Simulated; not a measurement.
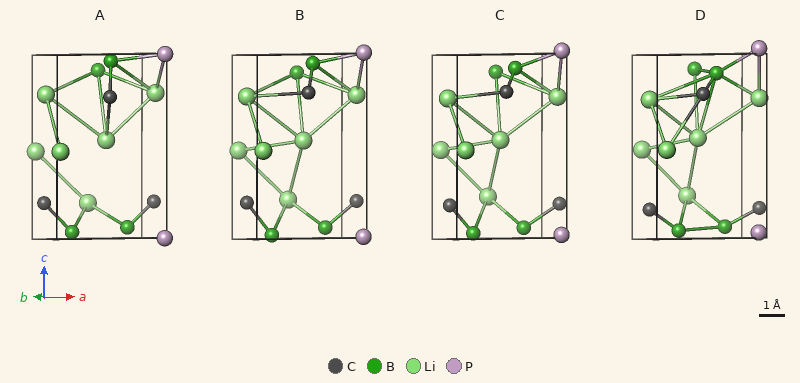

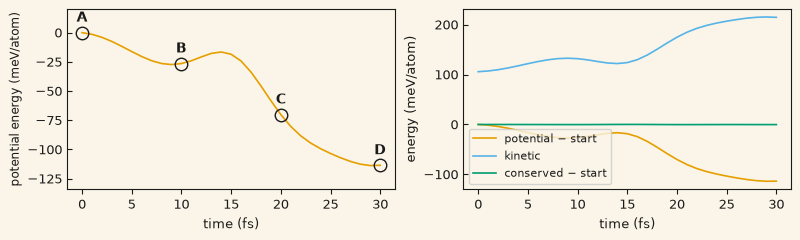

Molecular dynamics of a defect cell of composition Li₄B₄PC₂ (11 atoms in the cell), 30 fs long. Frames (A at 0 fs, B at 10 fs, C at 20 fs, D at 30 fs) and the history of the run. The picture is a ball-and-stick view of the simulation cell, seen from a free direction. Bonds to atoms that aren't drawn are left out.

These are results of an electronic-structure code, DFT, PAW plane waves, PBE, not measurements. Set-up: plane-wave cutoff 420 eV; k-point mesh 3 × 3 × 2; Gaussian smearing 0.1 eV; Nosé-Hoover thermostat (NVT); set temperature 900 K; time step 1 fs.

> Describe the run.

Over the second half the temperature averages 1561 K (spread ±267 K). That is above the set 900 K, because the structure releases potential energy faster than the thermostat removes it. The potential energy is still drifting at the end, so the run hasn't reached equilibrium. The potential energy in the second half lies on average 79.6 meV per atom below the first frame. In the second half of the run the atoms are, in the root-mean-square, this far from where they began (common drift taken out): Li 0.33 Å, B 0.31 Å, C 0.29 Å, P 0.24 Å. The run lasts only 30 fs, too short to tell vibration from diffusion.

Limits of the set-up: the k-point mesh is coarse for a cell with partly filled bands; the periodic images lie only 4.4 Å apart, so the values are limited by the cell's size.

Cost: 35 s on 2 threads of Arm Neoverse V2 (shared host), peak memory 0.37 GiB.
